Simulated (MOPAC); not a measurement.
# MNDOD run of AlCl2 (SMILES [Cl][Al][Cl])

Aim: the adiabatic ionisation energy of AlCl2 at MNDOD, from 2 runs. 

The results are computed with MOPAC 23.2.5.

11 further runs of the same task are left out: 1 that didn't finish, 10 set aside as unsound or not needed.

**1. The structure to begin with**

The species is AlCl2 (3 atoms), meant as a doublet with charge 0. As SMILES, `[Cl][Al][Cl]`. All atoms were displaced at random from a relaxed shape. The run starts from this shape.

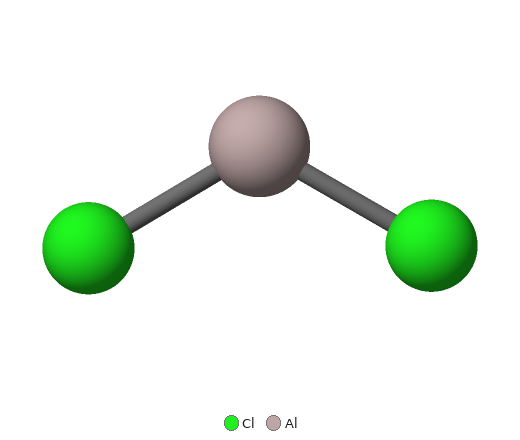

The structure, seen from a chosen angle (chlorine green, aluminium light grey).

**2. A geometry optimisation at MNDOD**

run.mop

```
MNDOD CYCLES=300 PRECISE DISP GNORM=0.01 DOUBLET GRADIENTS AUX(PRECISION=6) THREADS=1


Cl     1.375731 1     0.871326 1     0.840417 1
Al    -0.433894 1     0.522015 1    -0.175886 1
Cl    -0.960766 1    -1.448746 1    -0.652936 1
```

Run with:

```bash
mopac run.mop
```

run.out:

```text
MOPAC v23.2.5
MNDOD CALCULATION RESULTS
[...]
 *  GNORM      - EXIT WHEN GRADIENT NORM DROPS BELOW 0.010
[...]
           Empirical Formula: Cl2 Al  =     3 atoms
      MOLECULAR POINT GROUP   :   C2v
[...]
 CYCLE:     1 TIME:   0.016 TIME LEFT:  2.00D  GRAD.:     9.255 HEAT: -72.60934
[...]
 CYCLE:     9 TIME:   0.004 TIME LEFT:  2.00D  GRAD.:     0.002 HEAT: -72.87047
[...]
     SCF FIELD WAS ACHIEVED
[...]
                              SUM =        -72.87047 KCAL/MOL = FINAL HEAT OF FORMATION
          TOTAL ENERGY            =       -581.17782 EV
          ELECTRONIC ENERGY       =      -1020.03337 EV
          CORE-CORE REPULSION     =        438.85555 EV
          COSMO AREA              =        111.95 SQUARE ANGSTROMS
          COSMO VOLUME            =         99.71 CUBIC ANGSTROMS
          GRADIENT NORM           =          0.00187          =       0.00108 PER ATOM
          IONIZATION POTENTIAL    =          8.617398 EV
          ALPHA SOMO LUMO (EV)    =         -8.617 -0.261
          BETA  SOMO LUMO (EV)    =        -11.681 -0.666
          NO. OF ALPHA ELECTRONS  =          9
          NO. OF BETA  ELECTRONS  =          8
          MOLECULAR WEIGHT        =         97.8875         POINT GROUP:  C2v
[...]
                             CARTESIAN COORDINATES
   1   Cl        1.383475718     0.916260608     0.848976781
   2   Al       -0.395308678     0.477951012    -0.159208780
   3   Cl       -1.002171872    -1.455239963    -0.676044694
           Empirical Formula: Cl2 Al  =     3 atoms
      MOLECULAR POINT GROUP   :   C2v
[...]
              NET ATOMIC CHARGES AND DIPOLE CONTRIBUTIONS
  ATOM NO.   TYPE          CHARGE      No. of ELECS.   s-Pop       p-Pop       d-Pop
    1         Cl          -0.144652        7.1447     1.94067     5.19332     0.01067
    2         Al           0.289304        2.7107     1.04170     1.38325     0.28574
    3         Cl          -0.144652        7.1447     1.94067     5.19332     0.01067
 DIPOLE           X         Y         Z       TOTAL
 POINT-CHG.    -0.814     1.039    -0.341     1.363
 HYBRID         0.183    -0.234     0.077     0.307
 SUM           -0.631     0.805    -0.265     1.056
[...]
                    (S**2)  =    0.750660
[...]
 * JOB ENDED NORMALLY *
[...]
```

Run time: 0.1 s. Hardware: 1 thread of Arm Neoverse N1, shared host.

The path in brief:

```tsv
step	energy from the first frame kept (eV)	largest force (eV/Å)
0	0.0000	0.3212
1	-0.0033	0.1318
2	-0.0054	0.1539
3	-0.0088	0.1884
4	-0.0109	0.1223
5	-0.0113	0.0306
6	-0.0113	0.0101
7	-0.0113	0.0005
8	-0.0113	0.0001
```

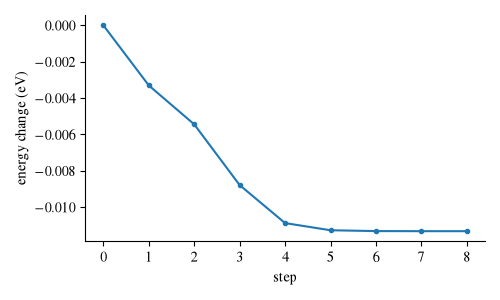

Energy along the run.

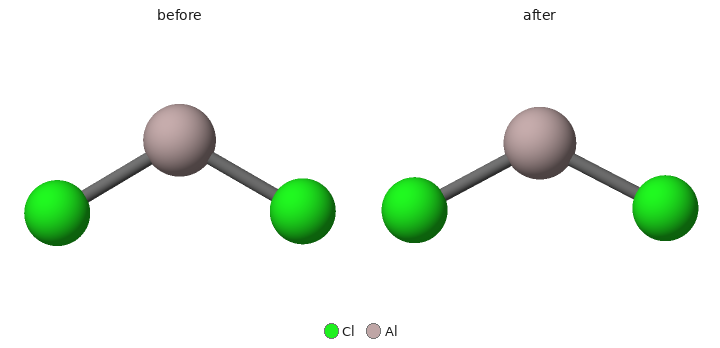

Before and after, at one scale.

After the run. Bond lengths: Cl1–Al2 2.091 Å, Al2–Cl3 2.091 Å. Angles: Cl1–Al2–Cl3 124.0°.

**3. The singlet cation: a structure relaxation at MNDOD**

calc.mop

```
disp cycles=300 gnorm=0.05 charge=1 mndod aux(precision=9) threads=1
AlCl2 optimise

Cl     1.383476 +1     0.916261 +1     0.848977 +1
Al    -0.395309 +1     0.477951 +1    -0.159209 +1
Cl    -1.002172 +1    -1.455240 +1    -0.676045 +1
```

Run with:

```bash
mopac calc.mop
```

calc.out:

```text
MOPAC v23.2.5
MNDOD CALCULATION RESULTS
[...]
 *  GNORM      - EXIT WHEN GRADIENT NORM DROPS BELOW 0.050
[...]
           Empirical Formula: Cl2 Al  =     3 atoms
      MOLECULAR POINT GROUP   :   C2v
[...]
 CYCLE:     1 TIME:   0.004 TIME LEFT:  2.00D  GRAD.:    92.995 HEAT:  116.9787
[...]
 CYCLE:    13 TIME:   0.004 TIME LEFT:  2.00D  GRAD.:     0.035 HEAT:  93.92627
[...]
     SCF FIELD WAS ACHIEVED
[...]
                              SUM =         93.92627 KCAL/MOL = FINAL HEAT OF FORMATION
          TOTAL ENERGY            =       -573.94497 EV
          ELECTRONIC ENERGY       =      -1013.85824 EV
          CORE-CORE REPULSION     =        439.91327 EV
          COSMO AREA              =        109.20 SQUARE ANGSTROMS
          COSMO VOLUME            =         96.66 CUBIC ANGSTROMS
          GRADIENT NORM           =          0.03516          =       0.02030 PER ATOM
          IONIZATION POTENTIAL    =         18.030475 EV
          HOMO LUMO ENERGIES (EV) =        -18.030 -5.752
          NO. OF FILLED LEVELS    =          8
          MOLECULAR WEIGHT        =         97.8875         POINT GROUP:  D*h
[...]
                             CARTESIAN COORDINATES
   1   Cl        1.291497227     1.229138643     0.829366501
   2   Al        0.012536582    -0.042291413     0.011787571
   3   Cl       -1.265990515    -1.314267343    -0.805608892
           Empirical Formula: Cl2 Al  =     3 atoms
      MOLECULAR POINT GROUP   :   D*h
[...]
              NET ATOMIC CHARGES AND DIPOLE CONTRIBUTIONS
  ATOM NO.   TYPE          CHARGE      No. of ELECS.   s-Pop       p-Pop       d-Pop
    1         Cl           0.235062        6.7649     1.93633     4.81710     0.01150
    2         Al           0.529871        2.4701     0.79974     1.34920     0.32118
    3         Cl           0.235066        6.7649     1.93633     4.81710     0.01150
 DIPOLE           X         Y         Z       TOTAL
 POINT-CHG.    -0.000     0.000    -0.000     0.000
 HYBRID        -0.001     0.001    -0.000     0.001
 SUM           -0.001     0.001    -0.000     0.001
[...]
 * JOB ENDED NORMALLY *
[...]
```

Wall time 0.08 s (1 thread of Arm Neoverse N1, shared host).

The path in brief:

```tsv
step	energy from the first frame kept (eV)	largest force (eV/Å)
0	0.0000	2.9763
1	-0.2977	2.1826
2	-0.4173	2.3401
3	-0.6263	1.3819
4	-0.8858	0.8519
5	-0.9351	1.0547
6	-0.9958	0.4637
7	-0.9995	0.0650
8	-0.9996	0.0154
9	-0.9996	0.0029
10	-0.9996	0.0018
11	-0.9996	0.0024
12	-0.9996	0.0012
```

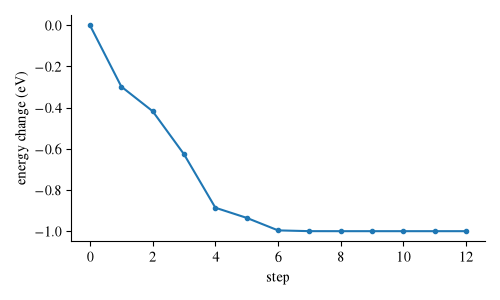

Energy along the run.

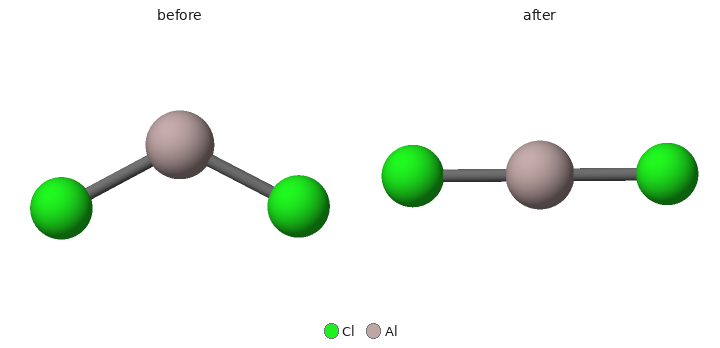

Before and after, at one scale.

After the run. Bond lengths: Cl1–Al2 1.980 Å, Al2–Cl3 1.980 Å. Angles: Cl1–Al2–Cl3 180.0°.

**4. What came out**

At MNDOD:

| quantity | value |
| --- | --- |
| run 1, MNDOD: total energy at the end | -21.35789 Eh |
| run 1, MNDOD: dipole moment | 1.06 D |
| run 1, MNDOD: HOMO energy (over α and β) | -8.62 eV |
| run 1, MNDOD: LUMO energy (over α and β) | -0.67 eV |
| run 1, MNDOD: heat of formation | -72.9 kcal/mol |
| run 1, MNDOD: ⟨S²⟩ | 0.751 |
| singlet cation: total energy at the end | -21.09209 Eh |
| singlet cation: HOMO energy | -18.03 eV |
| singlet cation: LUMO energy | -5.75 eV |
| singlet cation: HOMO–LUMO gap | 12.28 eV |
| singlet cation: heat of formation | 93.9 kcal/mol |
| adiabatic ionisation energy (to the singlet cation, no zero-point term) | 7.233 eV |

What this shows: The adiabatic ionisation energy (to the singlet cation, no zero-point term) is 7.23 eV (167 kcal/mol). The optimisation (run 1, MNDOD) took 8 steps and changed the energy by -0.011 eV. The optimisation (singlet cation) took 12 steps and changed the energy by -1.000 eV.
